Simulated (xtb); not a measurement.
Geometry relaxation, with input and output: CH$_{3}$AlOS (part 4 of 4)

CH$_{3}$AlOS; GFN0-xTB (xtb 6.7.1). 

Geometry of the input (Å):
```
O  1.1374  0.1225  0.4265
C  0.9533  -1.0235  -0.1024
S  -0.5056  -1.4459  -0.7647
Al -0.5324  0.7908  0.1380
H  1.6610  -1.6233  -0.1093
H  -1.3687  0.7327  1.4204
H  -0.5344  1.7436  -1.0616
```

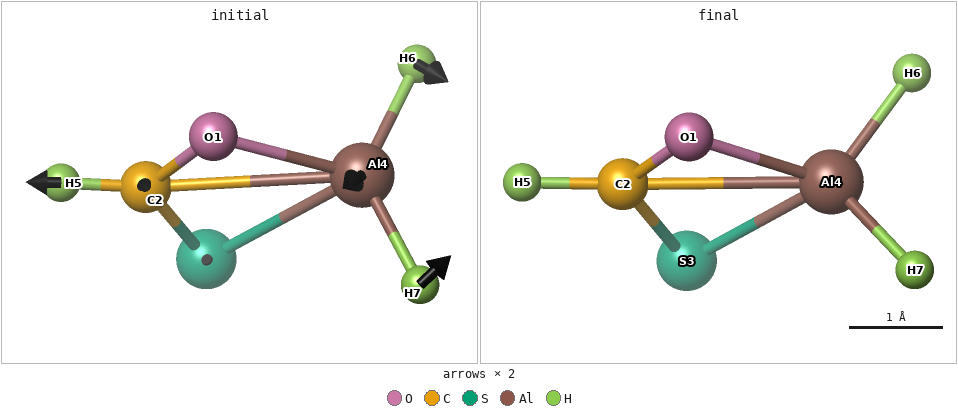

Figure 1. Before (left) and after (right) the relaxation, at one scale (ball-and-stick view, seen at a tilt). The black arrows give the displacements, magnified 2 times. The energy falls by 21.2 kcal/mol in 15 geometry steps. The largest moves after the best rigid fit, 0.24 Å, are those of H6 and H7. Largest moves by element: H 0.24 Å, Al 0.17 Å, C 0.07 Å, S 0.04 Å, O 0.04 Å. Distances before and after: C2–H5 0.928 → 1.092 Å, S3–Al4 2.412 → 2.255 Å, C2–S3 1.657 → 1.763 Å, C2–Al4 2.357 → 2.266 Å. Among the angles that change: H6–Al4–H7 132.7° → 107.7°, S3–Al4–H7 106.5° → 119.6°, S3–Al4–H6 106.5° → 119.6°. (Atoms are counted from 1 in the order of the input.)

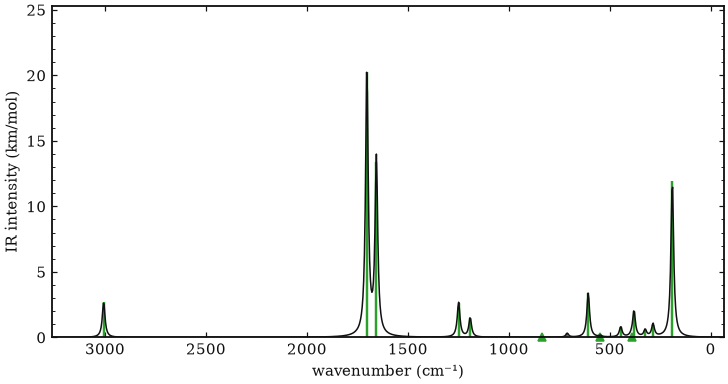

Figure 2. Harmonic infrared spectrum, unscaled: sticks (degenerate modes added up, dark ones marked on the axis) with a Lorentzian envelope of 16 cm⁻¹ full width, scaled to the tallest stick. 15 modes from 190 to 3007 cm⁻¹, none imaginary. The strongest line is at 1703 cm⁻¹ (20 km/mol). All modes, in cm⁻¹ (km/mol): 190 (11.9), 285 (1.0), 324 (0.5), 380 (2.0), 391 (0.1), 445 (0.8), 546 (0.1), 606 (3.4), 710 (0.3), 834 (0.0), 1191 (1.5), 1248 (2.6), 1656 (13.4), 1703 (20), 3007 (2.7).

### Results in brief

- outcome: converged
- electrons treated: 22
- total energy: −11.702089 hartree
- dispersion energy: −0.001601 hartree
- basis functions: 34
- HOMO: −11.12 eV
- LUMO: −7.51 eV
- zero-point energy: 0.030793 hartree
- dipole moment: 6.00 D
- wavenumbers, lowest and highest: 190 and 3007 cm⁻¹
- hardware: 1 thread of AMD EPYC (Zen 3), 192 GiB of memory available, shared host
- peak memory: 0.069 GiB

### Notes

Settings noted for this run: method = gfn0-xtb; task = optfreq; x = {"hlow": 0.005}; geo = {"prev": 1, "stretch": [4, 1, 0.85]}; partner = stretched; opt_level = extreme.

Run time: the xtb run behind this (7 atoms in its input) took 0.17 s of wall time on one thread of AMD EPYC 7R43 (Zen 3). Launch command: `xtb --gfn 0 --ohess extreme --chrg 0 --input detailed.inp -v --molden -- geo.gen > xtb.out`. The machine was shared, so the time is rough.
